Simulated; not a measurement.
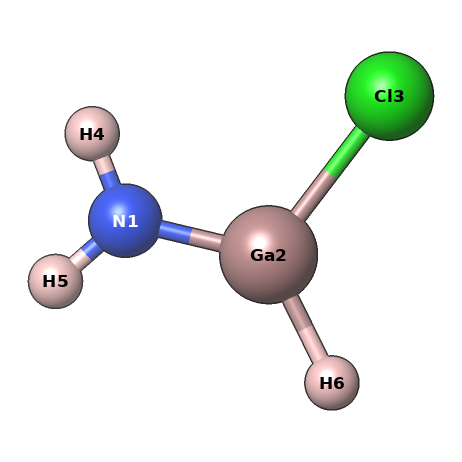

Figure made from data computed with an electronic-structure code.

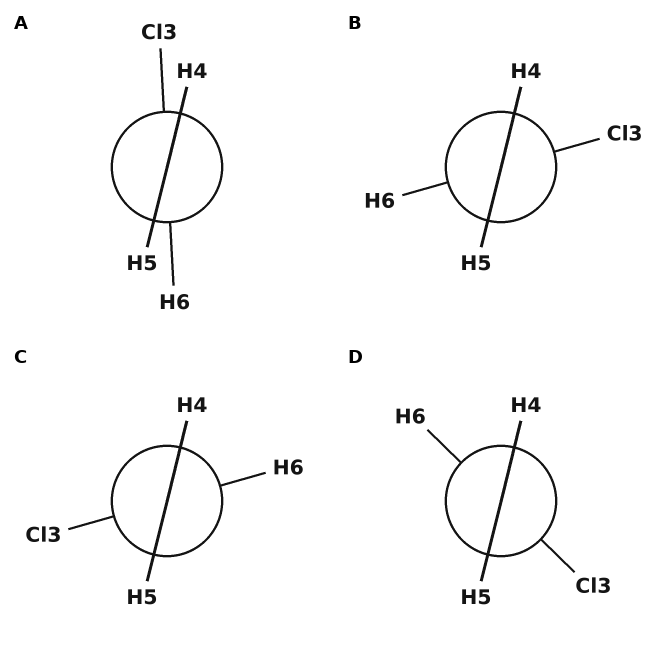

Depth is shown by fading: the farther an atom, the more it takes the colour of the background. Bonds that would overlap in a projection are set slightly apart. Geometry: relaxed with PBE0-D4/def2-TZVP with one coordinate held away from its value at the minimum.

**Which Newman projection shows the view along N1–Ga2, with N1 in front?**

A. The torsion angle H4–N1–Ga2–Cl3 is 0°, synperiplanar (eclipsed).

Time and hardware: the run behind this (6 atoms in its input) took 15 s of wall time on 2 threads (processor not recorded). The program was a development build.
